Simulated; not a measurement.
# Electrostatic potential of Se/Pt(111)

A slab of Se/Pt(111) between vacuum on both sides (PBE, 6 × 6 k-points in the plane). The curve is the electrostatic potential energy of an electron, averaged over planes parallel to the surface; zero is the Fermi level.

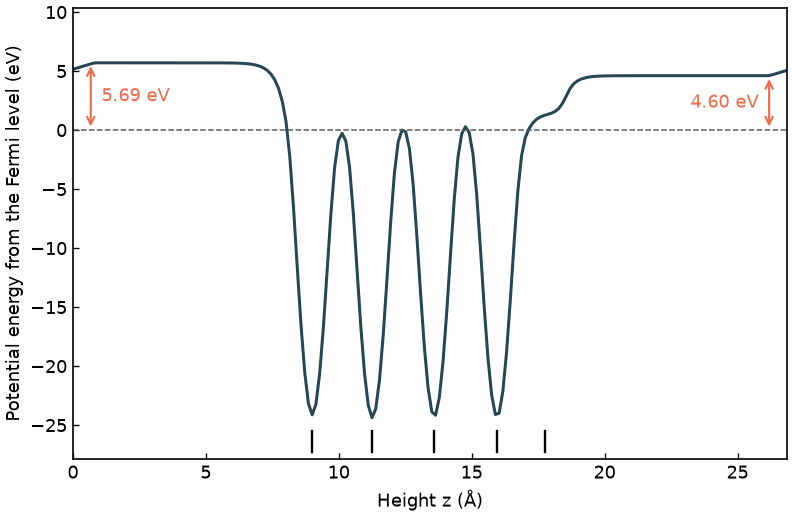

Away from the slab the potential is flat, and its height above the Fermi level is the work function: 4.60 eV on the upper face and 5.69 eV on the lower one. The difference of 1.09 eV is the step that the slab's dipole makes between its two sides. The kink at the cell's edge is the counter-step of the dipole correction. The ticks at the foot mark the five atomic layers, the adsorbate among them, 8.7 Å from the first to the last. There is one Se atom to 26.6 Å² of surface. Se sits on the upper face alone, in fcc hollows; whether it would rather sit elsewhere isn't told here. The lower face is bare. Near the atoms the curve depends on how their cores are smoothed; only its flat parts count here. With so few layers the work function can still change by about a tenth of an eV as the slab grows.

Unless a measurement is named, the values are calculated.

Cost of the run (relaxation of atoms and DOS, PBE, Pt16Se, 17 atoms, k-mesh 6×6×1, cutoff 420 eV): 2.1 min of wall time on 4 threads of Arm Neoverse V2, shared host.
